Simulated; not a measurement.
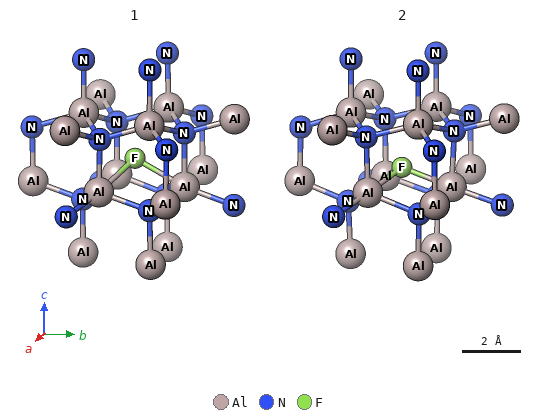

Two geometries of a defect cell of composition Al$_{48}$N$_{48}$F (cell charge +1), drawn at one scale. One is the start of a relaxation, the other its converged end. A ball-and-stick model of the atoms within 4.2 Å of the atom that moves most (axes of the cell of the calculation (origin shifted)), seen slightly off an axis.

Level of theory: DFT, PBEsol, PAW, plane waves. Settings: plane-wave cutoff 420 eV; k-point mesh 1 × 1 × 1; mesh shifted by (0.25, 0.25, 0.25); collinear spin; atoms relaxed in a fixed cell; force threshold 0.03 eV/Å; at most 80 steps.

**Which of the two is the end point?**

Structure 2 is the relaxed one. The F atom moves most: 0.32 Å roughly along −c. By element the largest moves are F 0.32 Å, N 0.14 Å, Al 0.08 Å. The cell doesn't change. Some distances before and after: Al–F 2.069 → 1.874 Å, Al–N 1.859 → 2.015 Å, Al–F 2.006 → 1.873 Å, Al–N 1.885 → 2.003 Å. Bond angles that change, for instance: N–Al–F 61.9° → 73.5°, Al–F–Al 98.2° → 108.4°, N–Al–F 63.3° → 73.3°. Over 7 geometry steps the energy falls by 2.405 eV per cell of the calculation. Largest force component: 2.5 eV/Å at the start, 0.0051 eV/Å at the end. The program noted that the starting moments weren't kept. The run took 19 s on 1 × NVIDIA GB300 Max-Q with 8 threads of Arm Neoverse-V2, peak memory 2 GiB.

Limits of the set-up: the cell is charged, on a uniform background, and energies carry no finite-size correction.
